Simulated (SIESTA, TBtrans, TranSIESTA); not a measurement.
# 5 layers of MgO(001) between Pd(100) leads: electron transport, part 4 of 5

How does 5 layers of MgO(001) between Pd(100) leads carry current as the voltage rises? The current runs along the third cell vector; the first and last atoms are layers of the leads.

SIESTA 5.4.2, TranSIESTA 5.4.2 and TBtrans 5.4.2; PBE, numerical atomic orbitals (DZP), PseudoDojo norm-conserving files converted to PSML; Green functions with half-infinite leads (the session's first sound run).

So far, transmission at the Fermi level: step 4 (T(E) at 0 V) 8.8e-5. Also open channels of the lead: step 4 1.62.

In doubt: a PseudoDojo file used here is known to give poor structures and forces, which bears on pressures, cells, forces and phonons.

### Step 7. The junction at zero bias

This step: PBE, numerical atomic orbitals (DZP), PseudoDojo norm-conserving files converted to PSML; open system by non-equilibrium Green functions (TranSIESTA 5.4.2).

System of this step: 5 layers of MgO(001) between Pd(100) leads. The cell holds 23 atoms: 13 Pd, 5 O and 5 Mg. Cell: a = 2.786 Å, b = 2.786 Å, c = 36.660 Å, α = 90.0°, β = 90.0°, γ = 90.0°. Regions: left electrode layer, 4 atoms (4 Pd); scattering region, 15 atoms (5 Pd, 5 O and 5 Mg); right electrode layer, 4 atoms (4 Pd). The structure's axis is c.

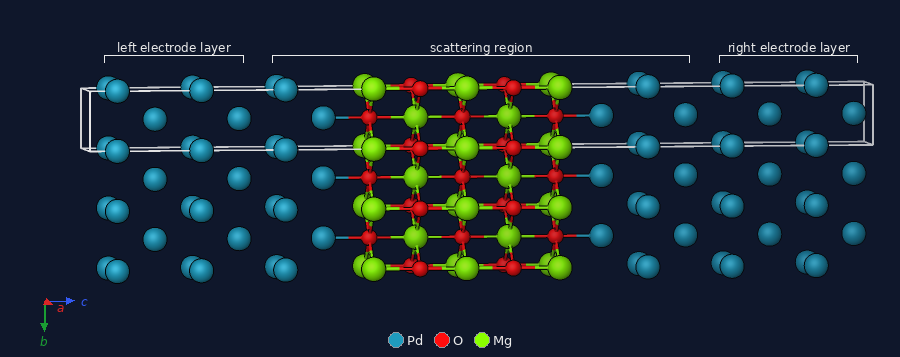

The cell of this step (palladium blue, oxygen red, magnesium green). 1×3×1 cells are drawn. Some periodic images of atoms are drawn too.

Changed here: mesh cutoff 100 Ry. The real-space mesh must resolve the hardest pseudopotential. The electrode was run again at this level first.

The input, DEV.fdf:

```
SystemLabel DEV
NumberOfAtoms 23
NumberOfSpecies 3
%block ChemicalSpeciesLabel
  1 46 Pd
  2 8 O
  3 12 Mg
%endblock ChemicalSpeciesLabel
LatticeConstant 1.0 Ang
%block LatticeVectors
  2.786001 0.000000 0.000000
  0.000000 2.786001 0.000000
  0.000000 0.000000 36.660000
%endblock LatticeVectors
AtomicCoordinatesFormat Ang
%block AtomicCoordinatesAndAtomicSpecies
  0.000000 0.000000 0.985000 1
  1.393000 1.393000 2.955000 1
  0.000000 0.000000 4.925000 1
  1.393000 1.393000 6.895000 1
  0.000000 0.000000 8.865000 1
  1.393000 1.393000 10.835000 1
  1.393000 1.393000 12.985000 2
  0.000000 0.000000 12.985000 3
  0.000000 0.000000 15.165000 2
  1.393000 1.393000 15.165000 3
  1.393000 1.393000 17.345000 2
  0.000000 0.000000 17.345000 3
  0.000000 0.000000 19.525000 2
  1.393000 1.393000 19.525000 3
  1.393000 1.393000 21.705000 2
  0.000000 0.000000 21.705000 3
  1.393000 1.393000 23.855000 1
  0.000000 0.000000 25.825000 1
  1.393000 1.393000 27.795000 1
  0.000000 0.000000 29.765000 1
  1.393000 1.393000 31.735000 1
  0.000000 0.000000 33.705000 1
  1.393000 1.393000 35.675000 1
%endblock AtomicCoordinatesAndAtomicSpecies
XC.Functional GGA
XC.Authors PBE
PAO.BasisSize DZP
PAO.EnergyShift 0.01 Ry
PAO.SplitNorm 0.15
Mesh.Cutoff 100 Ry
ElectronicTemperature 300 K
Spin non-polarized
MaxSCFIterations 200
SCF.MustConverge true
SCF.DM.Tolerance 0.002
SCF.H.Tolerance 0.03 eV
TS.SCF.DM.Tolerance 0.0001
TS.SCF.H.Tolerance 2.205e-04 Ry
SCF.Mixer.Method Pulay
SCF.Mixer.Weight 0.05
SCF.Mixer.History 10
WriteMullikenPop 1
%block kgrid.MonkhorstPack
  10 0 0 0.0
  0 10 0 0.0
  0 0 2 0.0
%endblock kgrid.MonkhorstPack
%block TS.Elecs
  Left
  Right
%endblock TS.Elecs
%block TS.Elec.Left
  HS ELEC.TSHS
  DM-init bulk
  chemical-potential Left
  semi-inf-direction -A3
  electrode-position 1
  bulk true
  Eta 0.0001 eV
  Out-of-core true
  tbt.Out-of-core false
%endblock TS.Elec.Left
%block TS.Elec.Right
  HS ELEC.TSHS
  DM-init bulk
  chemical-potential Right
  semi-inf-direction +A3
  electrode-position end -1
  bulk true
  Eta 0.0001 eV
  Out-of-core true
  tbt.Out-of-core false
%endblock TS.Elec.Right
%block TS.ChemPots
  Left
  Right
%endblock TS.ChemPots
%block TS.ChemPot.Left
  mu V/2
  contour.eq
    begin
      C-Left
      T-Left
    end
%endblock TS.ChemPot.Left
%block TS.Contour.C-Left
  part circle
  from -110.0 eV + V/2 to -10 kT + V/2
  points 40
  method g-legendre
%endblock TS.Contour.C-Left
%block TS.Contour.T-Left
  part tail
  from prev to inf
  points 10
  method g-fermi
%endblock TS.Contour.T-Left
%block TS.ChemPot.Right
  mu -V/2
  contour.eq
    begin
      C-Right
      T-Right
    end
%endblock TS.ChemPot.Right
%block TS.Contour.C-Right
  part circle
  from -110.0 eV - V/2 to -10 kT - V/2
  points 40
  method g-legendre
%endblock TS.Contour.C-Right
%block TS.Contour.T-Right
  part tail
  from prev to inf
  points 10
  method g-fermi
%endblock TS.Contour.T-Right
TS.Elecs.Neglect.Principal true
TS.Contours.Eq.Pole 2.5 eV
%block TS.Contours.nEq
  neq
%endblock TS.Contours.nEq
%block TS.Contour.nEq.neq
  part line
  from -|V|/2 - 5 kT to |V|/2 + 5 kT
  delta 0.02 eV
  method mid-rule
%endblock TS.Contour.nEq.neq
Diag.ParallelOverK true
SaveElectrostaticPotential true
DM.UseSaveDM true
SolutionMethod transiesta
TS.Voltage 0 eV
TS.SCF.dQ.Converge false
TS.Contours.nEq.Eta 0.005 eV
```

Launch:

```sh
$ OMP_NUM_THREADS=1 mpirun -n 4 siesta DEV.fdf > main.v0.scf0.out
```

The log of the run:

```text
[set-up: chosen lines alone; mixer, timer, moment and ruler lines and repeats of a warning are left out throughout]
                           *  WELCOME TO SIESTA  *
reinit: Reading from file DEV.fdf
reinit: System Label: DEV
Semicore shell(s) with  8 electrons included in the valence for Pd
Semicore shell(s) with  8 electrons included in the valence for Mg
# WARNING: This information might be incomplete!
siesta: System type = bulk
initatomlists: Number of atoms, orbitals, and projectors:     23   357   339
redata: Spin configuration                          = none
redata: Mesh Cutoff                                 =   100.0000 Ry
redata: Max. number of SCF Iter                     =      200
Total number of electrons:   314.000000
siesta: k-grid: Number of k-points = 116
Electrode: Left has very few k-points in the semi-infinite direction, at least 20 is recommended.
ts: Voltage                                         =    0.0000 Volts
ts: Electronic temperature                          =  300.000000 K
ts: Solution method                                 =    BTD
ts:           >> Electrodes <<
ts: >> Left
ts:   Semi-infinite direction for electrode         = negative wrt. E3
ts:   Chemical shift                                =    0.000000 eV
ts:   Electronic temperature                        =  300.000000 K
ts:   Bulk H, S in electrode region                 =    T
ts: >> Right
ts:   Semi-infinite direction for electrode         = positive wrt. E3
ts:   Chemical shift                                =    0.000000 eV
ts:   Electronic temperature                        =  300.000000 K
ts:   Bulk H, S in electrode region                 =    T
ts:            >> Residual contour <<
ts:    Number of poles                              =   16
ts:          >> Equilibrium contour <<
 Left principal cell is perfect!
 Right principal cell is perfect!
Attempting to read DM, EDM from TSDE file... Failed...
Attempting to read DM from file... Failed...
transiesta: Initialization run using siesta
InitMesh: MESH = 18 x 18 x 240 = 77760
InitMesh: Mesh cutoff (required, used) =   100.000   115.368 Ry
[...]
iscf     Eharris(eV)        E_KS(eV)     FreeEng(eV)     dDmax    Ef(eV) dHmax(eV)
   scf:    1   -58133.307319   -58244.303667   -58244.365569  1.432718 -4.845821 20.562931
   scf:    2   -57567.453502   -58028.893610   -58028.945032  0.304139 -4.607922231.856748
   scf:    3   -58261.107432   -58246.987838   -58247.052460  0.242911 -4.968198 14.079022
   scf:    4   -58171.870498   -58223.758622   -58223.823943  0.079071 -4.968689 60.033366
   scf:    5   -58246.000667   -58247.897675   -58247.959360  0.052918 -4.989738 10.691871
   scf:    6   -58246.664879   -58250.556131   -58250.621641  0.174578 -5.366391 31.051223
   scf:    7   -58248.568566   -58249.799140   -58249.864889  0.024375 -5.388563 36.008100
   scf:    8   -58249.700245   -58250.015900   -58250.080100  0.045497 -5.404831 33.231711
   scf:    9   -58253.804176   -58254.318266   -58254.382415  0.088433 -5.620029  5.973281
   scf:   10   -58254.457076   -58254.550157   -58254.615390  0.044618 -5.719334  2.145884
   scf:   11   -58254.570627   -58254.571550   -58254.636643  0.008572 -5.724356  0.602605
   scf:   12   -58254.560741   -58254.570849   -58254.635896  0.004635 -5.722435  2.080600
   scf:   13   -58254.610632   -58254.593922   -58254.659134  0.012593 -5.707180  1.280823
   scf:   14   -58254.597492   -58254.604189   -58254.669777  0.017884 -5.699294  0.861749
   scf:   15   -58254.607261   -58254.606778   -58254.672344  0.001574 -5.700649  0.140702
   scf:   16   -58254.606819   -58254.606899   -58254.672522  0.001976 -5.698501  0.258812
   scf:   17   -58254.607426   -58254.607234   -58254.672877  0.001159 -5.699055  0.091163
   scf:   18   -58254.607507   -58254.607447   -58254.673091  0.002127 -5.698035  0.095479
   scf:   19   -58254.607487   -58254.607495   -58254.673157  0.000931 -5.698591  0.030985
   scf:   20   -58254.607471   -58254.607486   -58254.673155  0.000357 -5.698708  0.019378
SCF Convergence by DM+H criterion
max |DM_out - DM_in|         :     0.0003573079
max |H_out - H_in|      (eV) :     0.0193776427
SCF cycle converged after 20 iterations
[...]
*  WELCOME TO TRANSIESTA  *
[...]
transiesta: Initializing bulk DM in electrodes.
[...]
transiesta: Charge distribution, target =    314.00000
Total charge                  [Q]  :    314.00427
Device                        [D]  :    169.40684
Left                          [E1] :    71.40071
Left                 / device [C1] :     0.60253
Right                         [E2] :    71.40071
Right                / device [C2] :     0.59418
Other                         [O]  :      0.59929
Excess charge                [dQ]  :  4.26815E-03
ts-q:         D        E1        C1        E2        C2         dQ
ts-q:   169.516    71.401     0.548    71.401     0.606  0.707E-01
[...]
iscf     Eharris(eV)        E_KS(eV)     FreeEng(eV)     dDmax    Ef(eV) dHmax(eV)
ts-scf:    1   -68398.943570   -68398.459327   -68398.459327  0.042854 -5.698708  5.713301
ts-q:   523.282    71.401     0.767    71.401  -712.306 -0.359E+03
[... further lines left out ...]
ts-q:   169.410    71.401     0.594    71.401     0.596  0.432E-03
ts-scf:   24   -68397.683840   -68397.655473   -68397.655473  0.000812 -5.698708  0.031961
ts-q:   169.409    71.401     0.594    71.401     0.596 -0.129E-04
ts-scf:   25   -68397.602308   -68397.629048   -68397.629048  0.001436 -5.698708  0.042408
ts-q:   169.409    71.401     0.594    71.401     0.596  0.688E-04
ts-scf:   26   -68397.632978   -68397.630989   -68397.630989  0.000161 -5.698708  0.032043
ts-q:   169.409    71.401     0.594    71.401     0.596 -0.428E-04
ts-scf:   27   -68397.610484   -68397.620771   -68397.620771  0.000254 -5.698708  0.022672
ts-q:   169.409    71.401     0.594    71.401     0.596 -0.110E-03
ts-scf:   28   -68397.608054   -68397.614434   -68397.614434  0.000361 -5.698708  0.009987
ts-q:   169.409    71.401     0.594    71.401     0.596  0.148E-03
ts-scf:   29   -68397.632369   -68397.623324   -68397.623324  0.000070 -5.698708  0.011392
ts-q:   169.409    71.401     0.594    71.401     0.596  0.811E-04
ts-scf:   30   -68397.623666   -68397.623515   -68397.623515  0.000044 -5.698708  0.006311
ts-q:   169.409    71.401     0.594    71.401     0.596  0.801E-04
ts-scf:   31   -68397.625305   -68397.624410   -68397.624410  0.000040 -5.698708  0.007189
ts-q:   169.409    71.401     0.594    71.401     0.596  0.569E-04
ts-scf:   32   -68397.624192   -68397.624308   -68397.624308  0.000039 -5.698708  0.006026
ts-q:   169.409    71.401     0.594    71.401     0.596  0.186E-03
ts-scf:   33   -68397.628739   -68397.626485   -68397.626485  0.000083 -5.698708  0.003929
ts-q:   169.409    71.401     0.594    71.401     0.596  0.185E-03
ts-scf:   34   -68397.628107   -68397.627297   -68397.627297  0.000089 -5.698708  0.005800
ts-q:   169.409    71.401     0.594    71.401     0.596  0.181E-03
ts-scf:   35   -68397.625649   -68397.626474   -68397.626474  0.000092 -5.698708  0.000944
SCF Convergence by DM+H criterion
max |DM_out - DM_in|         :     0.0000921128
max |H_out - H_in|      (eV) :     0.0009435653
     Q(TS) - Q(dev)          :     0.0001813715
SCF cycle converged after 35 iterations
[...]
siesta: E_KS(eV) =           -58254.5696
[...]
Max    1.978983    constrained
[...]
Max    1.978983    constrained
[...]
transiesta: Charge distribution, target =    314.00000
Total charge                  [Q]  :    314.00018
Device                        [D]  :    169.40910
Left                          [E1] :    71.40071
Left                 / device [C1] :     0.59402
Right                         [E2] :    71.40071
Right                / device [C2] :     0.59636
Other                         [O]  :      0.59929
Excess charge                [dQ]  :  1.81371E-04
[...]
siesta: Final energy (eV):
siesta:  Band Struct. =  -10585.651461
siesta:       Kinetic =   22239.644684
siesta:       Hartree =   19183.517427
siesta:         Edftu =       0.000000
siesta:       Eso     =       0.000000
siesta:    Ext. field =       0.000000
siesta:         Exch. =   -8629.620893
siesta:         Corr. =    -521.874502
siesta:     Bulk bias =       0.000000
siesta:   Exch.-corr. =   -9151.495395
siesta:  Ion-electron =  -62939.811177
siesta:       Ion-ion =  -27586.425126
siesta:       Ekinion =       0.000000
siesta: D3 dispersion =       0.000000
siesta:         Total =  -58254.569587
ts:         E-dN  =       0.000000
ts:     Band Stru =   -5851.697697
ts:       Kinetic =   12370.057615
ts:      Ion-elec =  -63213.280996
ts:         Total =  -68397.626474
siesta:         Fermi =      -5.698708
siesta: Atomic forces (eV/Ang):
siesta:      1   -0.000002   -0.000002    0.002676
siesta:      2    0.000001    0.000001    0.008244
siesta:      3   -0.000002   -0.000003    0.070884
siesta:      4    0.000002    0.000002   -0.251548
siesta:      5   -0.000002   -0.000001   -0.035143
siesta:      6    0.000000    0.000002   -1.298033
siesta:      7    0.000006    0.000006    1.978983
siesta:      8   -0.000008   -0.000009   -0.809388
siesta:      9   -0.000009   -0.000007    0.098103
siesta:     10    0.000014    0.000013   -0.386651
siesta:     11    0.000006    0.000005   -0.018004
siesta:     12   -0.000007   -0.000008    0.097524
siesta:     13   -0.000009   -0.000007   -0.090308
siesta:     14    0.000019    0.000018    0.527698
siesta:     15    0.000048    0.000047   -1.948112
siesta:     16   -0.000008   -0.000009    0.270581
siesta:     17    0.000001    0.000002    1.315926
siesta:     18   -0.000002   -0.000002    0.252062
siesta:     19    0.000001    0.000002   -0.029363
siesta:     20   -0.000002   -0.000002    0.072251
siesta:     21    0.000000    0.000000   -0.071487
siesta:     22   -0.000002   -0.000002   -0.016868
siesta:     23    0.000001    0.000001   -0.002689
siesta: ----------------------------------------
siesta:    Tot    0.000047    0.000047   -0.262662
[...]
WARNING: BASIS_ENTHALPY and BASIS_HARRIS_ENTHALPY files are deprecated. They will be removed in future releases.
[...]
Mulliken Atomic Populations:
Atom #   charge [q] valence [e]  Species
     1    -0.000000   18.000000  Pd
     2     0.000029   17.999971  Pd
     3     0.000292   17.999708  Pd
     4     0.002316   17.997684  Pd
     5     0.023754   17.976246  Pd
     6    -0.000648   18.000648  Pd
     7    -1.018869    7.018869  O
     8     1.018200    8.981800  Mg
     9    -1.087943    7.087943  O
    10     1.065645    8.934355  Mg
    11    -1.083959    7.083959  O
    12     1.078286    8.921714  Mg
    13    -1.087946    7.087946  O
    14     1.065633    8.934367  Mg
    15    -1.019033    7.019033  O
    16     1.017866    8.982134  Mg
    17     0.000172   17.999828  Pd
    18     0.019148   17.980852  Pd
    19     0.005412   17.994588  Pd
    20     0.001718   17.998282  Pd
    21    -0.000232   18.000232  Pd
    22    -0.000019   18.000019  Pd
    23     0.000000   18.000000  Pd
--------------------
 Total    -0.000181
[...]
Job completed
Job completed
```

Wall time 5.7 min (4 MPI ranks of Intel Xeon Platinum 8375C at 2.90GHz (Ice Lake), shared host); peak memory 0.92 GiB.

The run finished with changed settings (mesh = 100); it serves as a test.

Side by side:

```
                            quantity  this run  sound run  difference
excess charge of the open region (e)  1.810e-4   2.000e-4     -1.9e-5
```

### Step 8. Transmission at zero bias

This step: PBE, numerical atomic orbitals (DZP), PseudoDojo norm-conserving files converted to PSML; open system by non-equilibrium Green functions (TBtrans 5.4.2).

The input, TBT.fdf:

```
TS.Voltage 0 eV
%block TBT.k
  18 0 0 0.0
  0 18 0 0.0
  0 0 1 0.0
%endblock TBT.k
%block TBT.Contour.line
  from -1.02 eV to 1.02 eV
  delta 0.04 eV
  method mid-rule
%endblock TBT.Contour.line
TBT.T.Bulk true
TBT.DOS.Gf true
TBT.T.Eig 0
TBT.Elecs.Eta 0.0001 eV
%include DEV.fdf
```

Launch:

```sh
$ OMP_NUM_THREADS=1 mpirun -n 4 tbtrans TBT.fdf > main.v0.tbt0.out
```

The log of the run:

```text
[set-up: chosen lines alone; mixer, timer, moment and ruler lines and repeats of a warning are left out throughout]
                           *  WELCOME TO TBtrans  *
reinit: Reading from file TBT.fdf
reinit: System Label: DEV
tbt: Number of transport k-points = 164
tbt: Electronic temperature (reference)             =  300.0000 K
tbt: No applied bias
tbt:           >> Electrodes <<
tbt: >> Left
tbt:   Chemical shift                               =    0.000000 eV
tbt:   Electronic temperature                       =  300.000000 K
tbt:   Electrode self-energy imaginary Eta          =  0.1000E-03 eV
tbt: >> Right
tbt:   Chemical shift                               =    0.000000 eV
tbt:   Electronic temperature                       =  300.000000 K
tbt:   Electrode self-energy imaginary Eta          =  0.1000E-03 eV
ts:              >> TBtrans contour <<
 Left principal cell is perfect!
 Right principal cell is perfect!
Region (15): [A]-device
  [ 5 -- 19 ]
  [ 1 -- 4 ]
  [ 20 -- 23 ]
  [ 16 -- 19 ]
Region (4): [TRI] device region
tbt: [memory] sum of electrode and sparse: 8.152 MB
tbt: Estimated file size of DEV.TBT.nc: 11.497 MB
[...]
Currents (ensure entire Fermi function window):
Left -> Right, V [V] / I [A]:  0.00000     V /  0.00000     A
Left -> Right, V [V] / P [W]:  0.00000     V /  0.00000     W
```

The job ended after 72 s (4 MPI ranks; peak memory 0.22 GiB).

The run finished with changed settings (mesh = 100); it serves as a test.

Side by side:

```
                       quantity  this run  sound run  difference
transmission at the Fermi level  8.872e-5   8.818e-5      5.4e-7
      open channels of the lead    1.6176     1.6174      2.0e-4
               conductance (G₀)  1.058e-4   1.046e-4      1.2e-6
    conductance per area (S/m²)  1.056e11   1.044e11       1.2e9
```

(Continued in part 5 of 5.)

[Logs are printed without paths, hosts, clocks, repeated set-up lines and the standing remarks that a program may print on its own settings, such as how far it seeks lower states.]

[Hosts, paths, dates, database ids (printed as entryN), source tags and the programs' standing remarks are cut or masked in the printed files.]

[The hand estimate by Mott's formula is printed only where it lies within 25 % of the full integral.]
